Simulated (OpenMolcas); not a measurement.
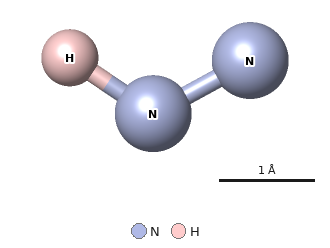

The structure as given in the input (ball-and-stick view, seen on its broad side).

Run report: N2H, excited-state calculation (part 1 of 4)

- system: N2H (dinitrogen monohydride), multiplicity 2, SMILES [N]=N
- method: NEVPT2/cc-pVDZ-DK, DKH2 (OpenMolcas 26.06)

The geometry comes from this level: PBE0-D4/def2-TZVP.

### Input
```
* HN2 NEVPT2
&gateway
coord
3
angstrom
N        0.710530      -0.606720       0.326180
N       -0.268660      -0.217710      -0.170100
H       -0.441870       0.824430      -0.156080
basis
cc-pVDZ-DK
group
NoSym
&seward
relativistic
R02E00
&rasscf
fileorb
$CurrDir/step2.RasOrb
spin
2
nactel
3 0 0
inactive
6
ras2
3
ciroot
5 5 1
orblisting
NoCore
&caspt2
sc-nevpt2
multistate
all
```

Hardware: 1 thread of Arm Neoverse V2, 24 GiB of memory available, shared host.

Command:
```bash
export MOLCAS_MEM=1860
pymolcas step5.inp > step5.log
```

### The program's output
```
--- Start Module: gateway ---

                                              &GATEWAY

                       available to each process: 1.9 GB of memory, 1 thread

++    Symmetry information:
      ---------------------

                    Character Table for C1

                             E
                    a        1  x, y, xy, Rz, z, xz, Ry, yz, Rx, I
--

++    Basis set information:
      ----------------------

      Basis set label: N.CC-PVDZ-DK.........

      Electronic valence basis set:
      ------------------
      Associated Effective Charge   7.000000 au
      Associated Actual Charge      7.000000 au
      Nuclear Model: Point charge

      Shell  nPrim  nBasis  Cartesian Spherical Contaminant
         s       9       3        X
         p       4       2        X
         d       1       1                 X

      Basis set label: H.CC-PVDZ-DK.........

      Electronic valence basis set:
      ------------------
      Associated Effective Charge   1.000000 au
      Associated Actual Charge      1.000000 au
      Nuclear Model: Point charge

      Shell  nPrim  nBasis  Cartesian Spherical Contaminant
         s       4       2        X
         p       1       1        X
--

++    Molecular structure info:
      -------------------------

                    ************************************************
                    **** Cartesian Coordinates / bohr, angstrom ****
                    ************************************************

     Center  Label                x              y              z                     x              y              z
        1      N1               1.342707      -1.146535       0.616391              0.710530      -0.606720       0.326180
        2      N2              -0.507694      -0.411412      -0.321442             -0.268660      -0.217710      -0.170100
        3      H3              -0.835013       1.557947      -0.294948             -0.441870       0.824430      -0.156080

                    ***************************************
                    *    InterNuclear Distances / bohr    *
                    ***************************************

               1 N1            2 N2            3 H3
    1 N1       0.000000
    2 N2       2.200891        0.000000
    3 H3       3.589878        1.996551        0.000000

                    *******************************************
                    *    InterNuclear Distances / angstrom    *
                    *******************************************

               1 N1            2 N2            3 H3
    1 N1       0.000000
    2 N2       1.164661        0.000000
    3 H3       1.899682        1.056529        0.000000

                    **************************************
                    *    Valence Bond Angles / degree    *
                    **************************************
                          Atom centers                 Phi
                      1 N1       2 N2       3 H3       117.49
--

            Nuclear Potential Energy             27.71968700 au

--- Stop Module: gateway /rc=_RC_ALL_IS_WELL_ ---

--- Start Module: seward ---

                                              &SEWARD

                       available to each process: 1.9 GB of memory, 1 thread

               SEWARD will generate:
                  Multipole Moment integrals up to order  2
                  Kinetic Energy integrals
                  Nuclear Attraction integrals (point charge)
                  One-Electron Hamiltonian integrals
                  Velocity integrals
                  Relativistic Douglas-Kroll-Hess integrals:
                    - Parametrization         : EXP
                    - DKH order of Hamiltonian: 2
                    - DKH order of Properties : 0
                         - multipole moment operators
                         - electric potential operators
                         - contact operators
                  Orbital angular momentum around (  0.3740  -0.6978   0.1321 )
                  Velocity quadrupole around (  0.3740  -0.6978   0.1321 )
                  Two-Electron Repulsion integrals

                   Integrals are discarded if absolute value <: 1.00E-14
                   Integral cutoff threshold is set to       <: 1.00E-16

            Nuclear Potential Energy             27.71968700 au

      Basis set specifications :
      Symmetry species         a
      Basis functions           33

--- Stop Module: seward /rc=_RC_ALL_IS_WELL_ ---

--- Start Module: rasscf ---

                                              &RASSCF

                       available to each process: 1.9 GB of memory, 1 thread

      Header of the ONEINT file:
      --------------------------

      OrdInt status: non-squared

      Cartesian coordinates in angstrom:
      -----------------------------------------------------
      No.  Label        X            Y            Z
      -----------------------------------------------------
       1   N1         0.71053000  -0.60672000   0.32618000
       2   N2        -0.26866000  -0.21771000  -0.17010000
       3   H3        -0.44187000   0.82443000  -0.15608000
      -----------------------------------------------------
      Nuclear repulsion energy =   27.71968700

++    Wave function specifications:
      -----------------------------

      Number of closed shell electrons          12
      Number of electrons in active shells       3
      Max number of holes in RAS1 space          0
      Max nr of electrons in RAS3 space          0
      Number of inactive orbitals                6
      Number of active orbitals                  3
      Number of secondary orbitals              24
      Spin quantum number                      0.5
      State symmetry                             1
--

++    Orbital specifications:
      -----------------------

      Symmetry species                           1
                                                 a
      Frozen orbitals                            0
      Inactive orbitals                          6
      Active orbitals                            3
      RAS1 orbitals                              0
      RAS2 orbitals                              3
      RAS3 orbitals                              0
      Secondary orbitals                        24
      Deleted orbitals                           0
      Number of basis functions                 33
--

++    CI expansion specifications:
      ----------------------------

      Number of CSFs                             8
      Number of determinants                     9
      Number of root(s) required                 5
      Root chosen for geometry opt.              5
      CI roots used                              1     2     3     4     5
      weights                                0.200 0.200 0.200 0.200 0.200
      highest root included in the CI            5
      max. size of the explicit Hamiltonian      8
--

++    Optimization specifications:
      ----------------------------

      RASSCF algorithm: Conventional
      Maximum number of macro iterations       200
      Maximum number of SX iterations          100
      Threshold for RASSCF energy            1.000E-08
      Threshold for max MO rotation          1.000E-01
      Threshold for max BLB element          1.000E-04
      Level shift parameter                  5.000E-01
      Make Quasi-Newton update
--

      The MO-coefficients are taken from the file:
      step2.RasOrb
      Title: RASSCF average (pseudo-natural) orbitals

      Total molecular charge    0.00

      ************************************************************************************************************************
      *                                            Wave function control section                                             *
      ************************************************************************************************************************

                                         RASSCF iterations: Energy and convergence statistics
                                         ----------------------------------------------------

          iter iter root      energy       change     param      element    value   shift minimum  type update hh:mm:ss
 Nr of preliminary CI iterations:   1
        1   1    2    0  -109.29410186    0.00E+00   1.68E-06    4  10 1 -1.82E-06   0.23   0.00    SX    NO    0:00:00
        2   1    2    0  -109.29410186   -2.50E-11   8.81E-07    7  14 1  8.38E-07   0.23   0.00    SX    NO    0:00:00
        3   1    2    0  -109.29410186   -3.81E-12  -3.94E-07    4  10 1 -4.10E-07   0.23   0.00    SX    NO    0:00:00
        4   1    2    0  -109.29410186   -8.53E-13   2.87E-07    5   8 1  2.71E-07   0.23   0.00    SX    NO    0:00:00
      Convergence after  4 iterations
        5   1    2    0  -109.29410186    0.00E+00   2.87E-07    5   8 1  1.27E-07   0.23   0.00    SX    NO    0:00:00

      ************************************************************************************************************************
                                                      Wave function printout:
                       occupation of active orbitals, and spin coupling of open shells (u,d: Spin up or down)
      ************************************************************************************************************************

      Note: transformation to natural orbitals
      has been made, which may change the order of the CSFs.

      printout of CI-coefficients larger than  0.05 for root  1
      energy=    -109.514425
      conf/sym  111     Coeff  Weight
             1  2u0   0.97470 0.95004
             4  udu   0.08254 0.00681
             6  uud  -0.07137 0.00509
             8  0u2   0.19508 0.03806

      printout of CI-coefficients larger than  0.05 for root  2
      energy=    -109.408477
      conf/sym  111     Coeff  Weight
             2  u20   0.06479 0.00420
             3  20u   0.98786 0.97587
             7  u02  -0.13740 0.01888

      printout of CI-coefficients larger than  0.05 for root  3
      energy=    -109.250897
      conf/sym  111     Coeff  Weight
             2  u20  -0.98598 0.97216
             3  20u   0.08137 0.00662
             5  02u   0.11149 0.01243
             7  u02   0.09374 0.00879

      printout of CI-coefficients larger than  0.05 for root  4
      energy=    -109.247507
      conf/sym  111     Coeff  Weight
             4  udu   0.87327 0.76259
             6  uud   0.48563 0.23584

      printout of CI-coefficients larger than  0.05 for root  5
      energy=    -109.049203
      conf/sym  111     Coeff  Weight
             2  u20  -0.10413 0.01084
             3  20u  -0.13021 0.01695
             7  u02  -0.98600 0.97219

      Natural orbitals and occupation numbers for root  1
      sym 1:   1.919034   1.000000   0.080966

      Natural orbitals and occupation numbers for root  2
      sym 1:   1.993069   0.010502   0.996429

      Natural orbitals and occupation numbers for root  3
      sym 1:   1.008412   1.969182   0.022406

      Natural orbitals and occupation numbers for root  4
      sym 1:   1.001824   1.000000   0.998176

      Natural orbitals and occupation numbers for root  5
      sym 1:   0.999714   0.021705   1.978580

      ************************************************************************************************************************
      *                                                    Final results                                                     *
      ************************************************************************************************************************

++    Final optimization conditions:
      ------------------------------

      Average CI energy                            -109.29410186
      RASSCF energy for state  5                   -109.04920294
      Super-CI energy                                -0.00000000
      RASSCF energy change                            0.00000000
      Max change in MO coefficients               1.986E-07
      Max non-diagonal density matrix element     2.870E-07
      Maximum BLB matrix element                  1.274E-07
      (orbital pair   5,   8 in symmetry   1)
      Norm of electronic gradient            1.411E-01
--

      Final state energy(ies):
      ------------------------

::    RASSCF root number  1 Total energy:   -109.51442508
::    RASSCF root number  2 Total energy:   -109.40847687
::    RASSCF root number  3 Total energy:   -109.25089736
::    RASSCF root number  4 Total energy:   -109.24750706
::    RASSCF root number  5 Total energy:   -109.04920294

++    Molecular orbitals:
      -------------------

      Pseudonatural active orbitals and approximate occupation numbers

      Molecular orbitals for symmetry species 1: a

      Orbital                 1         2         3         4         5         6         7         8         9
      Energy           -15.6483  -15.6332   -1.4036   -0.8796   -0.6441   -0.5774   -0.4477   -0.0662    0.0173
      Occ. No.           2.0000    2.0000    2.0000    2.0000    2.0000    2.0000    1.3799    0.8003    0.8198
```

Time and hardware: the OpenMolcas run behind this (3 atoms in its input) needed 2.6 s (wall time) on one thread of Arm Neoverse V2. The machine was shared with other jobs, which can slow a run.
